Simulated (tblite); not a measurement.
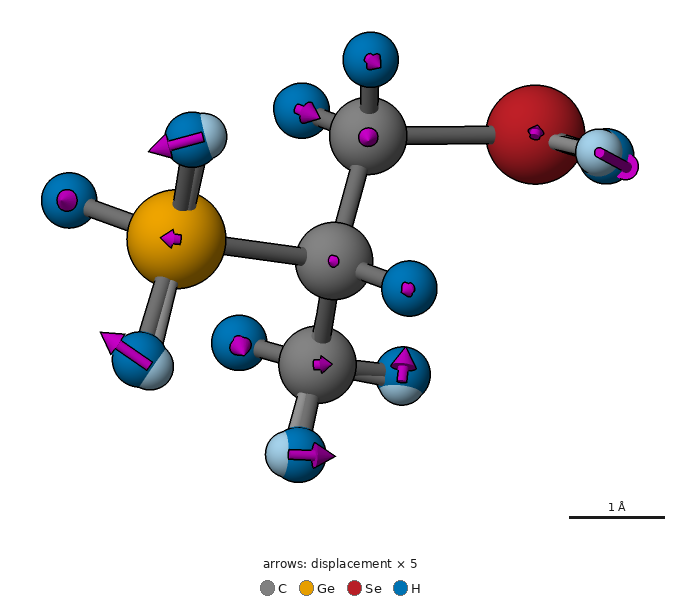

A relaxation of C3H10GeSe. The starting structure is drawn faded, the final one solid; purple arrows show the displacements, 5 times their true length. The two geometries are superimposed by the best rigid fit.

Style: ball-and-stick. Shown at a tilt.

Level of theory: GFN2-xTB geometry optimisation, gas phase in tblite 0.8.0. 

Which element moves most?

Answer. Hydrogen: up to 0.20 Å, against 0.05 Å for carbon.

What happened in the run?

Answer. The largest move after the best rigid fit is that of an H atom, 0.20 Å. Largest moves by element: H 0.20 Å, C 0.05 Å, Ge 0.05 Å, Se 0.03 Å. Near-neighbour distances that change, for instance: H–Se 1.547 → 1.447 Å, Ge–H 1.546 → 1.495 Å, C–Se 1.951 → 1.985 Å, C–H 1.118 → 1.092 Å. Bond angles that change, for instance: Se–C–H 108.5° → 104.3°, C–Se–H 91.2° → 94.8°, H–Ge–H 110.0° → 107.6°. Over 55 geometry steps the energy falls by 0.202 eV. The run took 0.31 s on 1 thread of Arm Neoverse V1 (shared host).
